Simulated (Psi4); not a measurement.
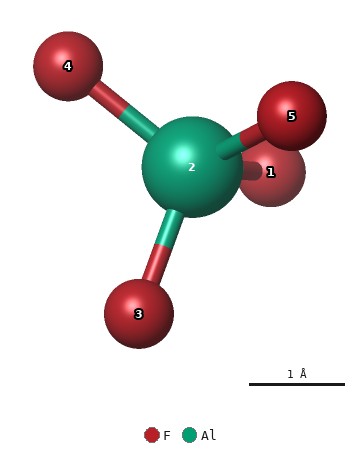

*The structure (ball-and-stick view, seen at a tilt; atoms are numbered from 1 in the order of the input). Sticks mark near contacts.*

# AlF4 (charge −1): energy and gradient calculation

AlF4, charge −1, SMILES [F][Al-]([F])([F])[F], computed with SVWN5/6-311+G**, RKS (Psi4 1.11).

The geometry comes from this level: PBE0-D4/def2-TZVPD.

What the program printed
```
Psi4 1.11 release

gradient() will perform analytic gradient computation.

   => Loading Basis Set <=

    Name: 6-311+G**
    Role: ORBITAL
    Keyword: BASIS

         ---------------------------------------------------------
                                   SCF
                              RKS Reference
                        1 Threads,   2098 MiB Core
         ---------------------------------------------------------

  ==> Geometry <==

    Molecular point group: c1
    Full point group: C1

    Geometry (in Angstrom), charge = -1, multiplicity = 1:

       Center              X                  Y                   Z               Mass
    ------------   -----------------  -----------------  -----------------  -----------------
         F           -0.101481550497    -0.294000000000     1.660000000000    18.998403162730
         AL           0.000018449503     0.000000000000     0.000000000000    26.981538530000
         F           -1.342981550497     0.895800000000    -0.496200000000    18.998403162730
         F            0.034518449503    -1.469900000000    -0.831000000000    18.998403162730
         F            1.409918449503     0.868100000000    -0.332800000000    18.998403162730

  Running in c1 symmetry.

  Rotational constants: A =      0.11666  B =      0.11666  C =      0.11666 [cm^-1]
  Rotational constants: A =   3497.37783  B =   3497.33105  C =   3497.28129 [MHz]
  Nuclear repulsion =  239.890506033856099

  Charge       = -1
  Multiplicity = 1
  Electrons    = 50
  Nalpha       = 25
  Nbeta        = 25

  ==> Algorithm <==

  SCF Algorithm Type is PK.
  DIIS enabled.
  MOM disabled.
  Fractional occupation disabled.
  Guess Type is SAD.
  Energy threshold   = 1.00e-09
  Density threshold  = 1.00e-08
  Integral threshold = 1.00e-12

  ==> Primary Basis <==

  Basis Set: 6-311+G**
    Blend: 6-311+G**
    Number of shells: 54
    Number of basis functions: 118
    Number of Cartesian functions: 123
    Spherical Harmonics?: true
    Max angular momentum: 2

  ==> DFT Potential <==

   => LibXC <=

    Version 7.1.2

   => Composite Functional: SVWN5 <=

    Slater exchange
    Vosko, Wilk & Nusair (VWN5)

    Deriv               =              1
    GGA                 =          FALSE
    Meta                =          FALSE

    Exchange Hybrid     =          FALSE
    MP2 Hybrid          =          FALSE

   => Exchange Functionals <=

    1.0000         XC_LDA_X

   => Correlation Functionals <=

    1.0000     XC_LDA_C_VWN

   => LibXC Density Thresholds  <==

    XC_LDA_C_VWN:  1.00E-15
    XC_LDA_X:  1.00E-15

   => Molecular Quadrature <=

    Radial Scheme          =       TREUTLER
    Pruning Scheme         =           NONE
    Nuclear Scheme         =       TREUTLER

    Blocking Scheme        =         OCTREE
    BS radius alpha        =              1
    Pruning alpha          =              1
    Radial Points          =             99
    Spherical Points       =            590
    Total Points           =         283634
    Total Blocks           =           2128
    Max Points             =            256
    Max Functions          =            108
    Weights Tolerance      =       1.00E-15

  ==> Integral Setup <==

  Using in-core PK algorithm.
   Calculation information:
      Number of atoms:                   5
      Number of AO shells:              54
      Number of primitives:            101
      Number of atomic orbitals:       123
      Number of basis functions:       118

      Integral cutoff                 1.00e-12
      Number of threads:                 1

  Performing in-core PK
  Using 49301462 doubles for integral storage.
  We computed 851345 shell quartets total.
  Whereas there are 1103355 unique shell quartets.

  ==> DiskJK: Disk-Based J/K Matrices <==

    J tasked:                  Yes
    K tasked:                   No
    wK tasked:                  No
    Memory [MiB]:             1479
    Schwarz Cutoff:          1E-12

  Cached 50.0% of DFT collocation blocks in 0.079 [GiB].

  Minimum eigenvalue in the overlap matrix is 6.6835432418E-04.
  Reciprocal condition number of the overlap matrix is 1.0035048794E-04.
    Using symmetric orthogonalization.

  ==> Pre-Iterations <==

  SCF Guess: Superposition of Atomic Densities via on-the-fly atomic UHF (no occupation information).

   -------------------------
    Irrep   Nso     Nmo
   -------------------------
     A        118     118
   -------------------------
    Total     118     118
   -------------------------

  ==> Iterations <==

                        Total Energy        Delta E     RMS |[F,P]|

   @RKS iter SAD:  -637.72609295558914   -6.37726e+02   0.00000e+00
   @RKS iter   1:  -638.46497308095547   -7.38880e-01   8.67967e-03 ADIIS/DIIS
   @RKS iter   2:  -637.35009888604918    1.11487e+00   1.84524e-02 ADIIS/DIIS
   @RKS iter   3:  -638.77954366612346   -1.42944e+00   8.89655e-04 ADIIS/DIIS
   @RKS iter   4:  -638.78153070277028   -1.98704e-03   2.11684e-04 ADIIS/DIIS
   @RKS iter   5:  -638.78164042772721   -1.09725e-04   5.89026e-05 DIIS
   @RKS iter   6:  -638.78165467139968   -1.42437e-05   5.34861e-06 DIIS
   @RKS iter   7:  -638.78165478213248   -1.10733e-07   1.10541e-06 DIIS
   @RKS iter   8:  -638.78165478421079   -2.07831e-09   8.28365e-07 DIIS
   @RKS iter   9:  -638.78165478694814   -2.73735e-09   2.80754e-08 DIIS
   @RKS iter  10:  -638.78165478695178   -3.63798e-12   3.81973e-09 DIIS
  Energy and wave function converged.

  ==> Post-Iterations <==

   Electrons on quadrature grid:
      Ntotal   =   50.0000017154 ; deviation = 1.715e-06

    Orbital Energies [Eh]
    ---------------------

    Doubly Occupied:

       1A    -54.925692     2A    -23.852218     3A    -23.852195
       4A    -23.852190     5A    -23.852189     6A     -3.716849
       7A     -2.346183     8A     -2.346182     9A     -2.346182
      10A     -0.850944    11A     -0.833747    12A     -0.833739
      13A     -0.833737    14A     -0.246715    15A     -0.200390
      16A     -0.200386    17A     -0.200385    18A     -0.166645
      19A     -0.166644    20A     -0.161268    21A     -0.161267
      22A     -0.161267    23A     -0.136592    24A     -0.136591
      25A     -0.136589

    Virtual:

      26A      0.129672    27A      0.150308    28A      0.150308
      29A      0.150308    30A      0.242576    31A      0.261830
      32A      0.261833    33A      0.261834    34A      0.352570
      35A      0.352571    36A      0.352572    37A      0.362884
      38A      0.362885    39A      0.411093    40A      0.411097
      41A      0.411099    42A      0.417939    43A      0.449830
      44A      0.449830    45A      0.449831    46A      0.456418
      47A      0.534131    48A      0.534132    49A      0.534135
      50A      0.546937    51A      0.546946    52A      0.546947
      53A      0.708131    54A      0.730012    55A      0.730012
      56A      0.916226    57A      0.916227    58A      0.916238
      59A      1.057619    60A      1.057624    61A      1.057644
      62A      1.417875    63A      1.417878    64A      1.417881
      65A      1.475995    66A      1.475997    67A      1.485148
      68A      1.485157    69A      1.485159    70A      1.528191
      71A      1.528192    72A      1.528194    73A      1.568009
      74A      2.064854    75A      2.064862    76A      2.064865
      77A      2.278522    78A      3.877288    79A      3.877289
      80A      3.877293    81A      3.896585    82A      3.896590
      83A      3.896595    84A      3.896712    85A      3.896713
      86A      3.909759    87A      3.909761    88A      3.909766
      89A      3.923473    90A      3.962319    91A      3.962325
      92A      3.962326    93A      4.051467    94A      4.051469
      95A      4.255191    96A      4.255201    97A      4.255222
      98A      4.640379    99A      6.327863   100A      6.327869
     101A      6.354591   102A      6.354597   103A      6.354607
     104A      6.379009   105A      6.379020   106A      6.379022
     107A      6.439268   108A      6.439270   109A      6.439276
     110A      6.454700   111A      8.276191   112A      8.276198
     113A      8.276230   114A     66.835948   115A     66.835950
     116A     66.835959   117A     66.886782   118A    120.394643

    Final Occupation by Irrep:
              A
    DOCC [    25 ]
    NA   [    25 ]
    NB   [    25 ]

  @RKS Final Energy:  -638.78165478695178

   => Energetics <=

    Nuclear Repulsion Energy =            239.8905060338560986
    One-Electron Energy =               -1385.3261726613222891
    Two-Electron Energy =                 563.9188577823151718
    DFT Exchange-Correlation Energy =     -57.2648459418007292
    Empirical Dispersion Energy =           0.0000000000000000
    VV10 Nonlocal Energy =                  0.0000000000000000
    Total Energy =                       -638.7816547869517763

Computation Completed

Properties will be evaluated at   0.000000,   0.000000,   0.000000 [a0]

Properties computed using the SCF density matrix

 Multipole Moments:

 ------------------------------------------------------------------------------------
     Multipole            Electronic (a.u.)      Nuclear  (a.u.)        Total (a.u.)
 ------------------------------------------------------------------------------------

 L = 1.  Multiply by 2.5417464519 to convert [e a0] to [Debye]
 Dipole X            :          0.0000988            0.0000076            0.0001064
 Dipole Y            :          0.0000207            0.0000000            0.0000207
 Dipole Z            :         -0.0000024           -0.0000000           -0.0000024
 Magnitude           :                                                    0.0001084

 ------------------------------------------------------------------------------------

	total time  =         10 seconds =       0.17 minutes

         ------------------------------------------------------------
                                   SCF GRAD
         ------------------------------------------------------------

  ==> Geometry <==

    Molecular point group: c1
    Full point group: C1

    Geometry (in Angstrom), charge = -1, multiplicity = 1:

       Center              X                  Y                   Z               Mass
    ------------   -----------------  -----------------  -----------------  -----------------
         F           -0.101481550497    -0.294000000000     1.660000000000    18.998403162730
         AL           0.000018449503     0.000000000000     0.000000000000    26.981538530000
         F           -1.342981550497     0.895800000000    -0.496200000000    18.998403162730
         F            0.034518449503    -1.469900000000    -0.831000000000    18.998403162730
         F            1.409918449503     0.868100000000    -0.332800000000    18.998403162730

  Nuclear repulsion =  239.890506033856099

  ==> Basis Set <==

  Basis Set: 6-311+G**
    Blend: 6-311+G**
    Number of shells: 54
    Number of basis functions: 118
    Number of Cartesian functions: 123
    Spherical Harmonics?: true
    Max angular momentum: 2

  ==> DirectJKGrad: Integral-Direct SCF Gradients <==

    Gradient:                    1
    J tasked:                  Yes
    K tasked:                   No
    wK tasked:                  No
    Integrals threads:           1
    Schwarz Cutoff:          1E-12

  ==> DFT Potential <==

   => LibXC <=

    Version 7.1.2

   => Composite Functional: SVWN5 <=

    Slater exchange
    Vosko, Wilk & Nusair (VWN5)

    Deriv               =              1
    GGA                 =          FALSE
    Meta                =          FALSE

    Exchange Hybrid     =          FALSE
    MP2 Hybrid          =          FALSE

   => Exchange Functionals <=

    1.0000         XC_LDA_X

   => Correlation Functionals <=

    1.0000     XC_LDA_C_VWN

   => LibXC Density Thresholds  <==

    XC_LDA_C_VWN:  1.00E-15
    XC_LDA_X:  1.00E-15

   => Molecular Quadrature <=

    Radial Scheme          =       TREUTLER
    Pruning Scheme         =           NONE
    Nuclear Scheme         =       TREUTLER

    Blocking Scheme        =         OCTREE
    BS radius alpha        =              1
    Pruning alpha          =              1
    Radial Points          =             99
    Spherical Points       =            590
    Total Points           =         283634
    Total Blocks           =           2128
    Max Points             =            256
    Max Functions          =            108
    Weights Tolerance      =       1.00E-15

  -Total Gradient:
     Atom            X                  Y                   Z
    ------   -----------------  -----------------  -----------------
       1        0.000543719400     0.001545530241    -0.008716602098
       2        0.000018998527     0.000013263092    -0.000003117196
       3        0.007049266853    -0.004683679378     0.002599115485
       4       -0.000182882380     0.007698723526     0.004331212889
       5       -0.007377955026    -0.004566139408     0.001716861944

	total time  =          7 seconds =       0.12 minutes

Properties will be evaluated at   0.000000,   0.000000,   0.000000 [a0]

Properties computed using the SCF density matrix

  Mulliken Charges: (a.u.)
   Center  Symbol    Alpha    Beta     Spin     Total
       1     F     4.65898  4.65898  0.00000 -0.31796
       2    AL     6.36411  6.36411  0.00000  0.27178
       3     F     4.65898  4.65898  0.00000 -0.31795
       4     F     4.65898  4.65898  0.00000 -0.31796
       5     F     4.65896  4.65896  0.00000 -0.31791

   Total alpha = 25.00000, Total beta = 25.00000, Total charge = -1.00000

  Lowdin Charges: (a.u.)
   Center  Symbol    Alpha    Beta     Spin     Total
       1     F     4.70694  4.70694  0.00000 -0.41388
       2    AL     6.17226  6.17226  0.00000  0.65548
       3     F     4.70694  4.70694  0.00000 -0.41388
       4     F     4.70694  4.70694  0.00000 -0.41388
       5     F     4.70692  4.70692  0.00000 -0.41385

  Total alpha = 25.00000, Total beta = 25.00000, Total charge = -1.00000

  Wiberg Bond Indices using Orthogonal Lowdin Orbitals:

  Irrep: 1 Size: 5 x 5

                 1                   2                   3                   4                   5

    1     0.00000000000000     1.05099357429489     0.06716172117405     0.06715883749104     0.06716281707809
    2     1.05099357429489     0.00000000000000     1.05099728787812     1.05098718863022     1.05105894337598
    3     0.06716172117405     1.05099728787812     0.00000000000000     0.06716239978095     0.06716540741121
    4     0.06715883749104     1.05098718863022     0.06716239978095     0.00000000000000     0.06716058144699
    5     0.06716281707809     1.05105894337598     0.06716540741121     0.06716058144699     0.00000000000000

  Atomic Valences:

 #  #
 Irrep: 1
      1:    1.252476950038071
      2:    4.204036994179209
      3:    1.252486816244329
      4:    1.252469007349194
      5:    1.252547749312276

    Psi4 run time: 0:00:17.33
```

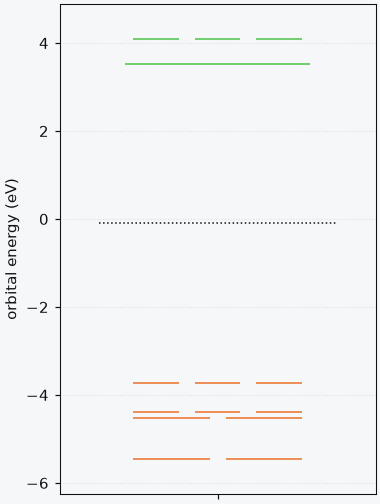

*Orbital energies near the frontier; the dotted line parts filled from empty levels, and levels within 0.02 eV of each other stand side by side.*

Highest filled −3.72 eV, lowest empty 3.53 eV, 7.25 eV apart.

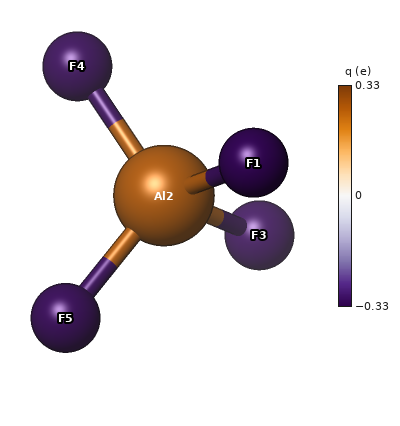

*Mulliken charges, as the colour of each atom (ball-and-stick view, seen at a tilt; atoms are numbered from 1 in the order of the input).*

By element: F −0.32 and Al +0.27 e.

This output came from the following input.

Input file (calc.inp)
```
memory 2.2 GB

molecule molecule1 {
  -1 1
  F     -0.101500    -0.294000     1.660000
  Al     0.000000     0.000000     0.000000
  F     -1.343000     0.895800    -0.496200
  F      0.034500    -1.469900    -0.831000
  F      1.409900     0.868100    -0.332800
  units angstrom
  symmetry c1
}

set globals {
  basis 6-311+G**
  puream true
  e_convergence 1e-09
  d_convergence 1e-08
  scf_type pk
  dft_radial_points 99
  dft_spherical_points 590
}

e_tot, wfn = gradient('scf', dft_functional={"name": "SVWN5", "x_functionals": {"LDA_X": {}}, "c_functionals": {"LDA_C_VWN": {}}}, return_wfn=True)
oeprop(wfn, 'WIBERG_LOWDIN_INDICES', 'LOWDIN_CHARGES', 'MULLIKEN_CHARGES', title='SCF')
```

Run as:
```bash
psi4 -i calc.inp -o calc.out -n 1
```

Key numbers

```csv
quantity,value
outcome,converged
total energy,−638.781655 hartree
basis functions,118
largest force,0.456 eV/Å
HOMO,−3.72 eV
LUMO,3.53 eV
hardware,"1 thread of Intel Xeon @ 2.50GHz (Skylake/Cascade Lake), 32 GiB of memory available, shared host"
wall time,19 s
peak memory,0.67 GiB
```
